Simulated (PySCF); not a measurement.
# triplet HBS: levels of theory compared

Aim: a comparison of 6 runs (U-r2SCAN/def2-TZVPPD, U-revPBE/def2-TZVPPD, UBHLYP/def2-TZVPPD, UBLYP/def2-TZVPPD, USVWN5/def2-TZVPPD, UTPSS/def2-TZVPPD) of triplet HBS. Input form: a Python script.

The results are computed with PySCF 2.14.0.

2 further runs of the same task are left out: 2 set aside as unsound or not needed.

## Step 1: The system as given

HBS: 3 atoms, total charge 0, spin state triplet. SMILES of the parent species: `B=S`. Geometry: relaxed at PBE0-D4/def2-TZVP. That shape belongs to the parent species and isn't relaxed for this state.

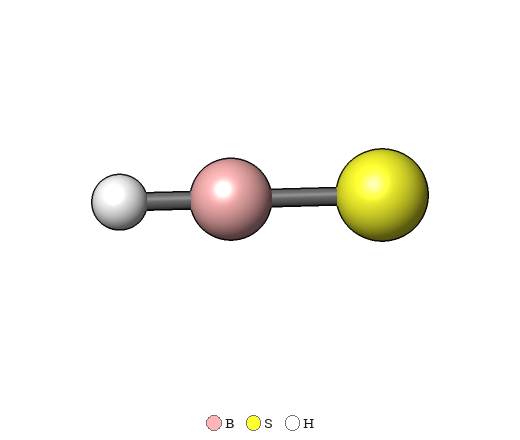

Viewed from a chosen angle; boron pink, sulfur yellow, hydrogen white.

## Step 2: A single-point energy at U-r2SCAN/def2-TZVPPD (run 1)

run.py

```python
from pyscf import gto, dft

system = gto.Mole()
system.atom = '''
B   -0.038660  -0.014560   0.134750
S    0.399170   0.147640  -1.393290
H   -0.360510  -0.133080   1.258530
'''
system.verbose = 4
system.charge = 0
system.spin = 2
system.max_memory = 1860
system.basis = 'def2-tzvppd'
system.build()

calc0 = dft.UKS(system, xc='r2scan')
calc0.grids.level = 5
calc0.conv_tol = 1e-10
calc0.kernel()
if not calc0.converged:
    calc0 = calc0.newton().run(calc0.mo_coeff, calc0.mo_occ)

energy = calc0.e_tot
print(f'total energy: {energy:.8f} hartree')
```

The run is started by

```bash
OMP_NUM_THREADS=1 python run.py
```

The program printed:

```text
PySCF version 2.14.0

[INPUT] num. atoms = 3
[INPUT] num. electrons = 22
[INPUT] charge = 0
[INPUT] spin (= nelec alpha-beta = 2S) = 2
[INPUT] symmetry False subgroup None
[INPUT] Mole.unit = angstrom
[INPUT] Symbol           X                Y                Z      unit          X                Y                Z       unit  Magmom
[INPUT]  1 B     -0.038660000000  -0.014560000000   0.134750000000 AA   -0.073056811976  -0.027514412374   0.254640595285 Bohr   0.0
[INPUT]  2 S      0.399170000000   0.147640000000  -1.393290000000 AA    0.754321977143   0.278999165031  -2.632936512095 Bohr   0.0
[INPUT]  3 H     -0.360510000000  -0.133080000000   1.258530000000 AA   -0.681265165167  -0.251484752657   2.378277019549 Bohr   0.0

[... 42 lines left out ...]
[... the frontier-level lines of each cycle are left out ...]
[... 3 lines left out ...]
[... 11 lines left out ...]
[... 11 lines left out ...]
[... 11 lines left out ...]
[... 11 lines left out ...]
[... 1 line left out ...]
cycle= 9 E= -423.462204880254  delta_E= -3.53e-08  |g|= 2.57e-05  |ddm|= 0.000438


cycle= 10 E= -423.462204881133  delta_E= -8.79e-10  |g|= 6.75e-06  |ddm|= 7.66e-05


cycle= 11 E= -423.462204881173  delta_E= -4.03e-11  |g|= 2.05e-06  |ddm|= 1.11e-05


Extra cycle  E= -423.462204881175  delta_E= -1.31e-12  |g|= 1.67e-06  |ddm|= 4.92e-06
converged SCF energy = -423.462204881175  <S^2> = 2.0162485  2S+1 = 3.0108129
total energy: -423.46220488 hartree
```

Run time: 35 s. Hardware: 1 thread of Arm Neoverse V2, shared host; peak memory 0.57 GiB.

## Step 3: The energy at U-revPBE/def2-TZVPPD (run 2)

job.py

```python
from pyscf import gto, dft

system = gto.M(
    atom='''
B     -0.073057    -0.027514     0.254641
S      0.754322     0.278999    -2.632937
H     -0.681265    -0.251485     2.378277
''',
    unit='bohr',
    max_memory=1860,
    spin=2,
    verbose=3,
    basis='def2-tzvppd',
)

calc0 = dft.UKS(system, xc='revpbe')
calc0.conv_tol = 1e-10
calc0.grids.level = 5
calc0.kernel()
if not calc0.converged:
    calc0 = calc0.newton().run(calc0.mo_coeff, calc0.mo_occ)

e_final = calc0.e_tot
print(f'total energy: {e_final:.8f} hartree')
```

The run is started by

```bash
OMP_NUM_THREADS=1 python job.py
```

The program printed:

```text
WARN: HOMO -0.108473533271181 >= LUMO -0.323627326192176

WARN: HOMO -0.0718820315686264 >= LUMO -0.262234817127638

WARN: HOMO -0.105445288922978 >= LUMO -0.26241315347145

WARN: HOMO -0.113599050715184 >= LUMO -0.262671389980767

WARN: HOMO -0.114249293587392 >= LUMO -0.254435747005488

WARN: HOMO -0.114917924816165 >= LUMO -0.254468706258137

WARN: HOMO -0.114688972245553 >= LUMO -0.253883668731412

WARN: HOMO -0.114802341160885 >= LUMO -0.254120111272062

WARN: HOMO -0.114783620984152 >= LUMO -0.254089766907708

WARN: HOMO -0.114796989157881 >= LUMO -0.254092043008754

WARN: HOMO -0.114795628103732 >= LUMO -0.254093753949764

WARN: HOMO -0.114795764093067 >= LUMO -0.254093702211311

converged SCF energy = -423.427495675895  <S^2> = 2.0093927  2S+1 = 3.0062553
total energy: -423.42749568 hartree
```

Run time: 13 s. Hardware: 1 thread of Arm Neoverse V2, shared host; peak memory 0.53 GiB.

Runs 3 to 5 aren't shown in full; the table further down has their settings and results.

## Step 4: A single-point energy at UTPSS/def2-TZVPPD (run 6)

run.py

```python
from pyscf import gto, dft

mol = gto.M(
    atom=[
    ('B', (-0.038660, -0.014560, 0.134750)),
    ('S', (0.399170, 0.147640, -1.393290)),
    ('H', (-0.360510, -0.133080, 1.258530)),
],
    spin=2,
    verbose=3,
    basis='def2-tzvppd',
    max_memory=1860,
)

mf = dft.UKS(mol)
mf.xc = 'tpss'
mf.conv_tol = 1e-10
mf.grids.level = 5
mf.kernel()
if not mf.converged:
    mf = mf.newton().run(mf.mo_coeff, mf.mo_occ)

etot = mf.e_tot
print('E = %.10f Eh' % etot)
```

The run is started by

```bash
OMP_NUM_THREADS=1 python run.py
```

The program printed:

```text
WARN: HOMO -0.107470656570826 >= LUMO -0.328798157855419

WARN: HOMO -0.0854590484706783 >= LUMO -0.255286331895739

WARN: HOMO -0.117761189755932 >= LUMO -0.252998936407725

WARN: HOMO -0.120516060839538 >= LUMO -0.255731062847719

WARN: HOMO -0.117973199782043 >= LUMO -0.250435932157458

WARN: HOMO -0.118397589802591 >= LUMO -0.250860465082173

WARN: HOMO -0.118514184870616 >= LUMO -0.250796189029835

WARN: HOMO -0.118501000820107 >= LUMO -0.250839631595895

WARN: HOMO -0.118503029379578 >= LUMO -0.250831985520787

WARN: HOMO -0.118503546192116 >= LUMO -0.25083259974846

WARN: HOMO -0.118504186198638 >= LUMO -0.250833621120673

WARN: HOMO -0.118503750591639 >= LUMO -0.250832931193663

converged SCF energy = -423.537350860842  <S^2> = 2.0110674  2S+1 = 3.0073692
E = -423.5373508608 Eh
```

Run time: 35 s. Hardware: 1 thread of Arm Neoverse V2, shared host; peak memory 0.57 GiB.

## Step 5: Overview of the runs

| run | level | energy (Eh) | dipole moment (D) | HOMO energy (eV) | ⟨S²⟩ | wall time |
| --- | --- | --- | --- | --- | --- | --- |
| 1 | U-r2SCAN/def2-TZVPPD | -423.462205 | 0.42 | -3.42 | 2.016 | 35 s |
| 2 | U-revPBE/def2-TZVPPD | -423.427496 | 0.49 | -3.12 | 2.009 | 13 s |
| 3 | UBHLYP/def2-TZVPPD | -423.495566 | 0.29 | -5.07 | 2.011 | 17 s |
| 4 | UBLYP/def2-TZVPPD | -423.492667 | 0.50 | -2.92 | 2.006 | 13 s |
| 5 | USVWN5/def2-TZVPPD | -421.834870 | 0.51 | -3.11 | 2.004 | 9.9 s |
| 6 | UTPSS/def2-TZVPPD | -423.537351 | 0.42 | -3.22 | 2.011 | 35 s |

## Step 6: What came out

```
                                 quantity          value
                      run 6: total energy  -423.53735 Eh
                     run 6: dipole moment         0.42 D
run 6: HOMO energy (highest over α and β)       -3.22 eV
                              run 6: ⟨S²⟩          2.011
```

**Reading.** The dipole moment (its size) runs from 0.29 D (UBHLYP/def2-TZVPPD) to 0.51 D (USVWN5/def2-TZVPPD). Totals of different functionals can't be ranked against each other. All runs together took 2.1 min, the longest 35 s.
